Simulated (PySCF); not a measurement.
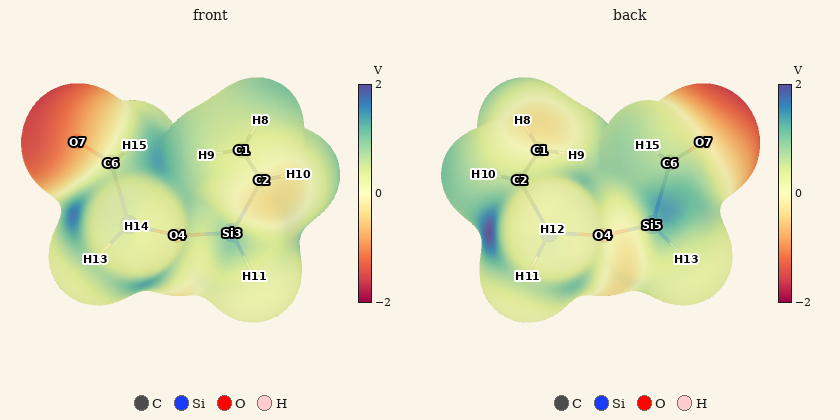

Figure 1: C3H8O2Si2 (SMILES C=C[SiH2]O[SiH2]C=O). The molecular electrostatic potential painted on the density surface at 0.002 e/bohr³, seen from the front and from behind; red is negative and blue positive.

Geometry: GFN2-xTB.

The calculation used PBE0/pcSseg-1, SCF density, gas phase, non-relativistic (PySCF).

Input

```
{"job": {"xc": "PBE0", "basis": "pcSseg-1", "kind": "nmr", "pop": true}, "charge": 0, "multiplicity": 1}
C      1.618449     1.118053    -0.703389
C      2.095308     0.040437    -0.099378
Si     1.074217    -1.176492     0.912960
O     -0.493120    -0.731445     0.895578
Si    -1.855762     0.091789     0.634968
C     -2.059306     0.183531    -1.272403
O     -2.932434     0.785719    -1.843862
H      2.236191     1.793475    -1.276187
H      0.570228     1.374129    -0.649697
H      3.155289    -0.168294    -0.185310
H      1.465586    -1.159408     2.322655
H      1.092860    -2.513256     0.318384
H     -2.933557    -0.697718     1.220523
H     -1.734734     1.439398     1.184073
H     -1.303628    -0.371930    -1.878005
```

Run with:

```sh
OMP_NUM_THREADS=1 python ens_run.py task.json out
```

Question: Which sites attract a positive test charge, and which a negative one?

Answer: A positive charge is drawn to the negative regions and a negative charge to the positive ones. The most negative region (about −1.5 V) lies over O7, the most positive (about +1.8 V) over Si3. O7 is a likely acceptor of a hydrogen bond.

Question: What dipole moment does the calculation give?

Answer: Its dipole moment is 2.59 D.

The PBE0/pcSseg-1 NMR shielding run behind this (15 atoms in its input) took 24 s on one thread of Arm Neoverse V2, with a peak memory of 0.78 GiB. The host was shared with other jobs, which can slow a run.
